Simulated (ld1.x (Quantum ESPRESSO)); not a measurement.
# An ultrasoft potential for Tm, from input to tests

Task: generate the file, and judge it by its errors in other configurations, its logarithmic derivatives, its ghosts and its cutoff.

Method: ld1.x (Quantum ESPRESSO) 7.5, PBEsol, scalar-relativistic.

**1. Settings**

The settings as typed:

```json
{
  "element": "thulium (Tm, Z = 69)",
  "type": "ultrasoft",
  "frozen core": "[Kr] 4d10",
  "valence charge": "23",
  "reference configuration": "4f13 5s2 5p6 5d0 6s1 6p1",
  "partial waves": "5s (bound): rcut 2.10, rcutus 2.25 bohr; 6s (bound): rcut 2.10, rcutus 2.25 bohr; 5p (bound): rcut 2.65, rcutus 2.80 bohr; 6p (bound): rcut 2.65, rcutus 2.80 bohr; 5d (bound, empty): rcut 2.80, rcutus 3.20 bohr; 5d channel at 3.5 Ry: rcut 2.80, rcutus 3.20 bohr; 4f (bound): rcut 1.00, rcutus 1.10 bohr; 4f channel at 4.4 Ry: rcut 1.00, rcutus 1.10 bohr",
  "local potential": "all-electron potential smoothed inside 2.60 bohr (lloc = -2)",
  "core correction": "Bessel-smoothed model core inside 1.05 bohr",
  "augmentation charge": "PSQ, radius 0.80 bohr"
}
```

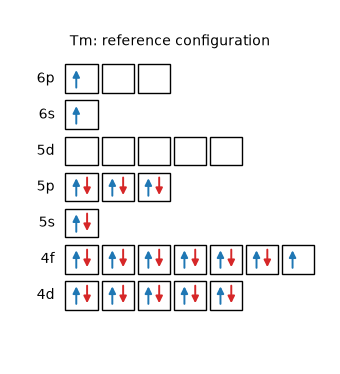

The outer shells as boxes. The arrows follow Hund's rule for the drawing; the calculation itself is spin-unpolarised.

The nodes and maxima of the atom's own shells, from an earlier all-electron run, set the scale for the radii.

All-electron outer shells of the reference configuration (PBEsol, scalar-relativistic, ld1.x):

```
shell  level (eV)  outermost node (bohr)  outermost maximum (bohr)
   4p     -327.51                   0.26                      0.49
   4d     -173.02                   0.24                      0.50
   5s      -55.03                   0.59                      1.10
   5p      -28.53                   0.64                      1.26
   6s       -4.75                   1.49                      3.25
   4f       -4.69                      –                      0.50
   5d       -1.87                   0.72                      2.02
   6p       -1.79                   1.83                      4.61
```

**2. Generating the potential**

Tm.in reads:

```
 &input
   title='Tm', zed=69., rel=1, dft='PBESOL', iswitch=3,
   config='[Xe] 4f13 5d0 6s1 6p1',
   nld=4, rlderiv=3.50, eminld=-6.0, emaxld=5.0, deld=0.02
 /
 &inputp
   pseudotype=3, tm=.true., lloc=-2, rcloc=2.60,
   nlcc=.true., new_core_ps=.true., rcore=1.05,
   which_augfun='PSQ', rmatch_augfun=0.80,
   file_pseudopw='Tm.UPF', file_wfcaegen='ae.wfc', file_wfcncgen='nc.wfc', file_beta='beta', file_chi='chi', file_wfcusgen='us.wfc'
 /
8
5S  1  0   2.00   0.00  2.10  2.25  0.0
6S  2  0   1.00   0.00  2.10  2.25  0.0
5P  2  1   6.00   0.00  2.65  2.80  0.0
6P  3  1   1.00   0.00  2.65  2.80  0.0
5D  3  2   0.00   0.00  2.80  3.20  0.0
5D  3  2   0.00   3.50  2.80  3.20  0.0
4F  4  3  13.00   0.00  1.00  1.10  0.0
4F  4  3   0.00   4.40  1.00  1.10  0.0
 &test
   configts(1)='4f13 5s2 5p6 5d0 6s1 6p1'
 /
```

Launch:

```
$ ld1.x < Tm.in > Tm.out
```

What the program wrote to Tm.out (without the banner and most projector matrices):

```text
     Program LD1 v.7.5
     --------------------------- All-electron run ----------------------------

     Tm
     scalar relativistic calculation

     atomic number is 69.00
     dft =PBESOL   lsd =0 sic =0 latt =0  beta=0.20 tr2=1.0E-14
     Exchange-correlation= PBESOL
                           (   1   4  10   8   0   0   0)
     mesh =1269 r(mesh) = 101.07810 a.u. xmin = -7.00 dx = 0.01250
     1 Ry =  13.60569312 eV, c = 137.03599908

     n l     nl                  e(Ry)          e(Ha)          e(eV)
     1 0     1S 1( 2.00)     -4356.2784     -2178.1392    -59270.1873
     2 0     2S 1( 2.00)      -735.0848      -367.5424    -10001.3387
     2 1     2P 1( 6.00)      -649.0814      -324.5407     -8831.2017
     3 0     3S 1( 2.00)      -165.2755       -82.6378     -2248.6883
     3 1     3P 1( 6.00)      -139.2384       -69.6192     -1894.4351
     4 0     4S 1( 2.00)       -32.6266       -16.3133      -443.9073
     4 1     4P 1( 6.00)       -24.0713       -12.0357      -327.5074
     3 2     3D 1(10.00)      -107.0938       -53.5469     -1457.0860
     5 0     5S 1( 2.00)        -4.0449        -2.0224       -55.0336
     5 1     5P 1( 6.00)        -2.0972        -1.0486       -28.5340
     4 2     4D 1(10.00)       -12.7166        -6.3583      -173.0181
     4 3     4F 1(13.00)        -0.3446        -0.1723        -4.6888
     5 2     5D 1( 0.00)        -0.1376        -0.0688        -1.8720
     6 0     6S 1( 1.00)        -0.3494        -0.1747        -4.7542
     6 1     6P 1( 1.00)        -0.1317        -0.0658        -1.7912

     final scf error:  3.8E-15 reached in  28 iterations

     Etot =  -27126.175295 Ry,  -13563.087647 Ha, -369070.416662 eV

     Ekin =   29486.131360 Ry,   14743.065680 Ha,  401179.254671 eV
     Encl =  -66678.097127 Ry,  -33339.048563 Ha, -907201.727533 eV
     Eh   =   10627.408156 Ry,    5313.704078 Ha,  144593.254059 eV
     Exc  =    -561.617684 Ry,    -280.808842 Ha,   -7641.197859 eV

     normalization and overlap integrals

     s(1S/1S) =  1.000000  <r> =   0.0200  <r2> =    0.0005  r(max) =   0.0126
     s(2S/2S) =  1.000000  <r> =   0.0849  <r2> =    0.0085  r(max) =   0.0718
     s(2P/2P) =  1.000000  <r> =   0.0754  <r2> =    0.0069  r(max) =   0.0588
     s(3S/3S) =  1.000000  <r> =   0.2210  <r2> =    0.0558  r(max) =   0.2026
     s(3P/3P) =  1.000000  <r> =   0.2204  <r2> =    0.0563  r(max) =   0.2001
     s(4S/4S) =  1.000000  <r> =   0.4979  <r2> =    0.2800  r(max) =   0.4623
     s(4P/4P) =  1.000000  <r> =   0.5286  <r2> =    0.3181  r(max) =   0.4860
     s(3D/3D) =  1.000000  <r> =   0.1999  <r2> =    0.0469  r(max) =   0.1638
     s(5S/5S) =  1.000000  <r> =   1.2299  <r2> =    1.7057  r(max) =   1.0952
     s(5P/5P) =  1.000000  <r> =   1.4701  <r2> =    2.4676  r(max) =   1.2566
     s(4D/4D) =  1.000000  <r> =   0.5718  <r2> =    0.3799  r(max) =   0.4983
     s(4F/4F) =  1.000001  <r> =   0.8076  <r2> =    0.9121  r(max) =   0.4983
     s(5D/5D) =  1.000000  <r> =   3.2778  <r2> =   13.8204  r(max) =   2.0206
     s(6S/6S) =  1.000000  <r> =   3.8696  <r2> =   17.0727  r(max) =   3.2492
     s(6P/6P) =  1.000000  <r> =   5.4970  <r2> =   34.6774  r(max) =   4.6108

     ------------------------ End of All-electron run ------------------------

     --------------------- Generating US pseudopotential ---------------------

      Generating local potential from pseudized AE potential:
      Matching radius rcloc =   2.6000
      Enforcing V''(0)=0 (lloc=-2)

      Local pseudo, rcloc= 2.627 Estimated cut-off energy=     4.68 Ry

      Computing core charge for nlcc:

       r > 1.05 : true rho core
      Core charge pseudized with two Bessel functions
      Integrated core pseudo-charge :  11.27
      Wfc-us  5S rcutus= 2.261  Estimated cut-off energy=    11.11 Ry
      Wfc-us  6S rcutus= 2.261  Estimated cut-off energy=    22.68 Ry
      Wfc-us  5P rcutus= 2.832  Estimated cut-off energy=    10.96 Ry
      Wfc-us  6P rcutus= 2.832  Estimated cut-off energy=    20.60 Ry
      Wfc-us  5D rcutus= 3.209  Estimated cut-off energy=    11.03 Ry
      Wfc-us  5D rcutus= 3.209  Estimated cut-off energy=    13.45 Ry
      Wfc-us  4F rcutus= 1.095  Estimated cut-off energy=   131.80 Ry
      Wfc-us  4F rcutus= 1.095  Estimated cut-off energy=   223.80 Ry

     Q pseudized with Bessel functions
     Expected ecutrho=     880.5445 due to l1=  3   l2=  3

     ------------------- End of pseudopotential generation -------------------

     [... the all-electron block is printed once more ...]


     Computing logarithmic derivative in   3.48045
     Computing logarithmic derivative in   3.48045
     Computing the partial wave expansion
     R is outside the sphere for l=    0 j= 0.00
     R is outside the sphere for l=    0 j= 0.00
     R is outside the sphere for l=    1 j= 0.00
     R is outside the sphere for l=    1 j= 0.00
     R is outside the sphere for l=    2 j= 0.00
     R is outside the sphere for l=    2 j= 0.00
     R is outside the sphere for l=    3 j= 0.00
     R is outside the sphere for l=    3 j= 0.00

     ---------------------- Testing the pseudopotential ----------------------

     Tm
     scalar relativistic calculation

     atomic number is 69.00   valence charge is 23.00
     dft =PBESOL   lsd =0 sic =0 latt =0  beta=0.20 tr2=1.0E-14
     mesh =1269 r(mesh) = 101.07810 xmin = -7.00 dx = 0.01250

     n l     nl             e AE (Ry)        e PS (Ry)    De AE-PS (Ry)
     4 3     4F   1(13.00)       -0.34462       -0.34460       -0.00003
     1 0     5S   1( 2.00)       -4.04490       -4.04487       -0.00003
     2 1     5P   1( 6.00)       -2.09721       -2.09719       -0.00002
     3 2     5D   1( 0.00)       -0.13759       -0.13758       -0.00001
     2 0     6S   1( 1.00)       -0.34943       -0.34943       -0.00001
     3 1     6P   1( 1.00)       -0.13165       -0.13165       -0.00000

     eps = 4.7E-15  iter = 11

     Etot =  -27126.175295 Ry,  -13563.087647 Ha, -369070.416662 eV
     Etotps =  -471.640979 Ry,    -235.820490 Ha,   -6417.002429 eV

     Ekin =     147.079076 Ry,      73.539538 Ha,    2001.112767 eV
     Encl =    -844.769773 Ry,    -422.384886 Ha,  -11493.678288 eV
     Ehrt =     424.782281 Ry,     212.391140 Ha,    5779.457358 eV
     Ecxc =     -83.074622 Ry,     -41.537311 Ha,   -1130.287816 eV
     (Ecc =     -28.987941 Ry,     -14.493970 Ha,    -394.401024 eV)
     Epseu=    -115.657941 Ry,     -57.828970 Ha,   -1573.606450 eV

     ---------------------- End of pseudopotential test ----------------------
```

It took 4.8 s on 1 thread of Intel Xeon Platinum 8488C, shared host. (Generation and the later configuration tests together.)

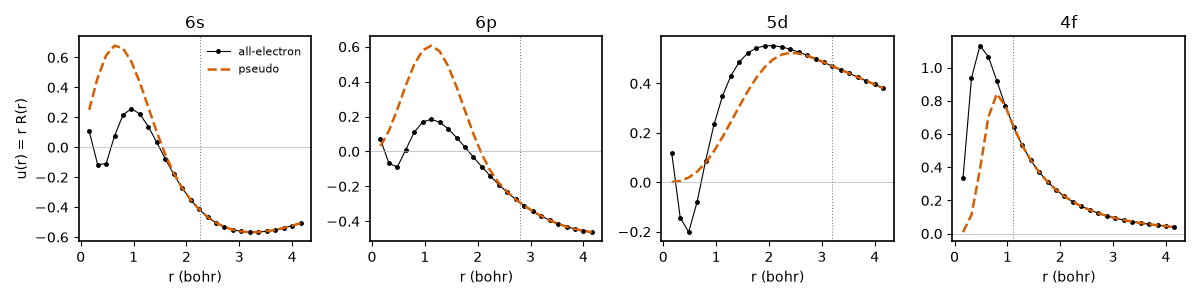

All-electron and pseudo partial waves (6s, 6p, 5d, 4f), with the matching radii dotted. The curves join 26 sampled radii, too few to resolve the innermost nodes.

**3. Testing the new file in other configurations**

Tm.test.in reads:

```
 &input
   title='Tm', zed=69., rel=1, dft='PBESOL', iswitch=2,
   config='[Xe] 4f13 5d0 6s1 6p1'
 /
 &test
   file_pseudo='Tm.UPF', nconf=8,
   configts(1)='4f13 5s2 5p6 5d0 6s1 6p1',
   configts(2)='4f13 5s2 5p6 5d0 6s2 6p0',
   configts(3)='4f13 5s2 5p6 5d0 6s1 6p0',
   configts(4)='4f13 5s2 5p6 5d0 6s0 6p0',
   configts(5)='4f12 5s2 5p6 5d0 6s2 6p0',
   configts(6)='4f12 5s2 5p6 5d1 6s2 6p0',
   configts(7)='4f12 5s2 5p6 5d0 6s0 6p0',
   configts(8)='4f13 5s2 5p6 5d0.5 6s1.5 6p0'
 /
```

Launch:

```
$ ld1.x < Tm.test.in > Tm.test.out
```

Tm.test.out, the pseudopotential blocks:

```text
     ---------------------- Testing the pseudopotential ----------------------

     Tm
     scalar relativistic calculation

     atomic number is 69.00   valence charge is 23.00
     dft =PBESOL   lsd =0 sic =0 latt =0  beta=0.20 tr2=1.0E-14
     mesh =1269 r(mesh) = 101.07810 xmin = -7.00 dx = 0.01250

     n l     nl             e AE (Ry)        e PS (Ry)    De AE-PS (Ry)
     4 3     4F   1(13.00)       -0.34462       -0.34460       -0.00003
     1 0     5S   1( 2.00)       -4.04490       -4.04487       -0.00003
     2 1     5P   1( 6.00)       -2.09721       -2.09719       -0.00002
     3 2     5D   1( 0.00)       -0.13759       -0.13758       -0.00001
     2 0     6S   1( 1.00)       -0.34943       -0.34943       -0.00001
     3 1     6P   1( 1.00)       -0.13165       -0.13165       -0.00000

     eps = 4.8E-15  iter = 11

     Etot =  -27126.175295 Ry,  -13563.087647 Ha, -369070.416662 eV
     Etotps =  -471.640979 Ry,    -235.820490 Ha,   -6417.002430 eV

     Ekin =     147.079075 Ry,      73.539538 Ha,    2001.112766 eV
     Encl =    -844.769773 Ry,    -422.384886 Ha,  -11493.678289 eV
     Ehrt =     424.782281 Ry,     212.391140 Ha,    5779.457358 eV
     Ecxc =     -83.074622 Ry,     -41.537311 Ha,   -1130.287816 eV
     (Ecc =     -28.987941 Ry,     -14.493970 Ha,    -394.401024 eV)
     Epseu=    -115.657941 Ry,     -57.828970 Ha,   -1573.606450 eV

     ---------------------- End of pseudopotential test ----------------------

     ---------------------- Testing the pseudopotential ----------------------

     Tm
     [...]
     n l     nl             e AE (Ry)        e PS (Ry)    De AE-PS (Ry)
     4 3     4F   1(13.00)       -0.23060       -0.23124        0.00064
     1 0     5S   1( 2.00)       -3.92639       -3.92633       -0.00007
     2 1     5P   1( 6.00)       -1.97978       -1.97952       -0.00026
     3 2     5D   1( 0.00)       -0.05901       -0.05891       -0.00010
     2 0     6S   1( 2.00)       -0.28605       -0.28606        0.00001
     3 1     6P   1( 0.00)       -0.08075       -0.08079        0.00003

     eps = 1.1E-15  iter = 11

     Etot =  -27126.386792 Ry,  -13563.193396 Ha, -369073.294223 eV
     Etotps =  -471.852547 Ry,    -235.926273 Ha,   -6419.880949 eV
     dEtot_ae =      -0.211497 Ry
     dEtot_ps =      -0.211567 Ry,   Delta E=       0.000070 Ry

     [...]
     ---------------------- End of pseudopotential test ----------------------

     ---------------------- Testing the pseudopotential ----------------------

     Tm
     [...]
     n l     nl             e AE (Ry)        e PS (Ry)    De AE-PS (Ry)
     4 3     4F   1(13.00)       -0.72063       -0.72045       -0.00018
     1 0     5S   1( 2.00)       -4.42226       -4.42217       -0.00009
     2 1     5P   1( 6.00)       -2.47462       -2.47453       -0.00009
     3 2     5D   1( 0.00)       -0.48335       -0.48325       -0.00011
     2 0     6S   1( 1.00)       -0.67266       -0.67262       -0.00004
     3 1     6P   1( 0.00)       -0.40139       -0.40137       -0.00002

     eps = 5.3E-15  iter =  9

     Etot =  -27125.911259 Ry,  -13562.955630 Ha, -369066.824272 eV
     Etotps =  -471.376872 Ry,    -235.688436 Ha,   -6413.409060 eV
     dEtot_ae =       0.264036 Ry
     dEtot_ps =       0.264108 Ry,   Delta E=      -0.000072 Ry

     [...]
     ---------------------- End of pseudopotential test ----------------------

     ---------------------- Testing the pseudopotential ----------------------

     Tm
     [...]
     n l     nl             e AE (Ry)        e PS (Ry)    De AE-PS (Ry)
     4 3     4F   1(13.00)       -1.29225       -1.29117       -0.00108
     1 0     5S   1( 2.00)       -5.00173       -5.00193        0.00019
     2 1     5P   1( 6.00)       -3.04993       -3.05040        0.00047
     3 2     5D   1( 0.00)       -0.98175       -0.98219        0.00044
     2 0     6S   1( 0.00)       -1.09336       -1.09343        0.00007
     3 1     6P   1( 0.00)       -0.75031       -0.75044        0.00013

     eps = 5.2E-15  iter = 10

     Etot =  -27125.030639 Ry,  -13562.515320 Ha, -369054.842831 eV
     Etotps =  -470.495898 Ry,    -235.247949 Ha,   -6401.422802 eV
     dEtot_ae =       1.144655 Ry
     dEtot_ps =       1.145082 Ry,   Delta E=      -0.000426 Ry

     [...]
     ---------------------- End of pseudopotential test ----------------------
```

4 tests gave no usable energy difference (4f12 5s2 5p6 5d0 6s2 6p0; 4f12 5s2 5p6 5d1 6s2 6p0; 4f12 5s2 5p6 5d0 6s0 6p0; 4f13 5s2 5p6 5d0.5 6s1.5 6p0); the test run stopped with "negative rho".

Excitation and ionisation energies from 4f13 5s2 5p6 5d0 6s1 6p1, with the error of the potential.

```tsv
valence configuration	charge	ΔE all-electron (eV)	error AE − PS (meV)
4f13 5s2 5p6 5d0 6s2 6p0	0	-2.878	+1.0
4f13 5s2 5p6 5d0 6s1 6p0	+1	3.592	-1.0
4f13 5s2 5p6 5d0 6s0 6p0	+2	15.574	-5.8
```

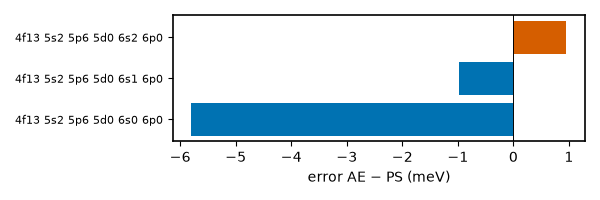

Error of the potential in each test configuration.

**4. Logarithmic derivatives**

Taken from the files of the generation run. The phase is arctan(r·u′/u) with u = r·R, unwrapped, with energies in Ry. A pole is an energy at which the radial function vanishes at the test radius. The pseudo phase is shifted by a multiple of π to meet the all-electron one at the reference energy. Levels narrower than the energy grid can be missing from the poles. The last column is the largest difference on the grid between −1 and +1 Ry.

| channel | radius (bohr) | reference (Ry) | poles AE | poles PS | window around the reference with phases within 0.05 rad (Ry) | largest difference near zero (rad) |
| --- | --- | --- | --- | --- | --- | --- |
| s | 3.48 | -0.35 | -4.05, 0.84 | -4.05, 0.84 | below 2.9 | 0.000 |
| p | 3.48 | -0.13 | -2.07, 1.84 | -2.07, 1.81 | below 3.4 | 0.002 |
| d | 3.48 | -0.14 | 0.26, 3.70 | 0.26, 3.69 | below 1.4 | 0.004 |
| f | 3.48 | -0.34 | -0.33, 2.46 | -0.33, 2.48 | the whole range | 0.013 |

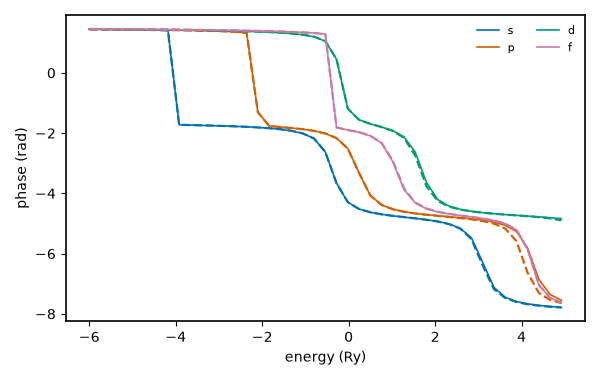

All-electron (solid) and pseudo (dashed) phases against energy.

**5. Cutoff and ghost test in a Bessel basis**

A separate test, outside the generator: the pseudo-atom's Hamiltonian at the reference potential is diagonalised in spherical Bessel functions j_l(qr) that vanish at 20 bohr, with q² up to the cutoff.

All-electron valence levels (Ry): 5s -4.0449, 6s -0.3494, 5p -2.0972, 6p -0.1316, 5d -0.1376, 4f -0.3446. The lowest levels of each channel (Ry) by cutoff; the last column sums, over occupied levels, occupation times the distance from the level at 400 Ry. A positive value at high cutoff is not a bound level.

| cutoff (Ry) | s #1 | s #2 | p #1 | p #2 | d #1 | f #1 | Σ f·Δε (mRy) |
| --- | --- | --- | --- | --- | --- | --- | --- |
| 8 | -4.0347 | -0.3092 | -2.0934 | -0.1017 | -0.1357 | 0.0770 | 5595.7 |
| 15 | -4.0445 | -0.3423 | -2.0971 | -0.1295 | -0.1375 | 0.0770 | 5493.1 |
| 25 | -4.0449 | -0.3492 | -2.0972 | -0.1315 | -0.1376 | 0.0770 | 5482.3 |
| 40 | -4.0449 | -0.3494 | -2.0972 | -0.1316 | -0.1376 | 0.0770 | 5481.0 |
| 55 | -4.0449 | -0.3494 | -2.0972 | -0.1316 | -0.1376 | 0.0622 | 5289.6 |
| 80 | -4.0449 | -0.3494 | -2.0972 | -0.1316 | -0.1376 | -0.2795 | 846.9 |
| 110 | -4.0449 | -0.3494 | -2.0972 | -0.1316 | -0.1376 | -0.3410 | 47.8 |
| 160 | -4.0449 | -0.3494 | -2.0972 | -0.1316 | -0.1376 | -0.3438 | 11.7 |
| 180 | -4.0449 | -0.3494 | -2.0972 | -0.1316 | -0.1376 | -0.3443 | 4.8 |
| 230 | -4.0449 | -0.3494 | -2.0972 | -0.1316 | -0.1376 | -0.3445 | 2.3 |
| 260 | -4.0449 | -0.3494 | -2.0972 | -0.1316 | -0.1376 | -0.3446 | 0.9 |
| 350 | -4.0449 | -0.3494 | -2.0972 | -0.1316 | -0.1376 | -0.3446 | 0.3 |
| 400 | -4.0449 | -0.3494 | -2.0972 | -0.1316 | -0.1376 | -0.3447 | 0.0 |

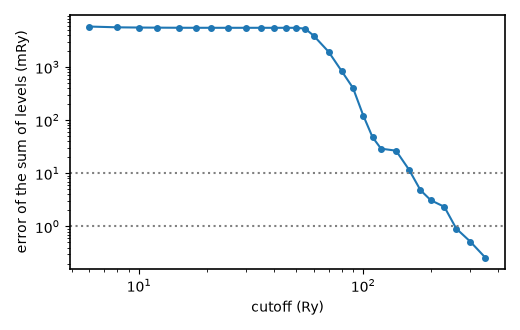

Occupation-weighted error of the valence levels against the cutoff; the dotted lines mark 10 and 1 mRy.

The sum stays within 10 mRy from 180 Ry and within 1 mRy from 260 Ry. The sum leaves out empty levels, which can need more. Ghost test: no level below the all-electron spectrum of its channel (s, p, d, f tested).

**6. What came out**

| quantity | value |
| --- | --- |
| cutoffs for 10 and 1 mRy, occupied levels | 180 Ry and 260 Ry |
| bound ghosts | none found |
| largest test error (AE − PS) | -5.8 meV, for 4f13 5s2 5p6 5d0 6s0 6p0 (4 tests unsolved) |
| largest phase difference near zero energy, channels read | 0.013 rad |
| lowest eigenvalue of the overlap (Bessel basis) | 0.076 (p) |
| density cutoff estimated by the generator | 881 Ry |

In words: The worst unpolarised test, 4f13 5s2 5p6 5d0 6s0 6p0, is off by 5.8 meV on 15.6 eV; by total energies transferability rates as good where solved. The test run broke off, so later configurations gave nothing; the verdict rests on few tests. The potential is very hard: the looser tolerance needs 180 Ry. The slowest occupied level is 4f: taken alone it needs 160 Ry to come within 1 mRy, against 18 Ry for 6s. The Bessel-basis test finds no level below the valence levels. Near zero energy the phases of the channels with partial waves agree within 0.013 rad.
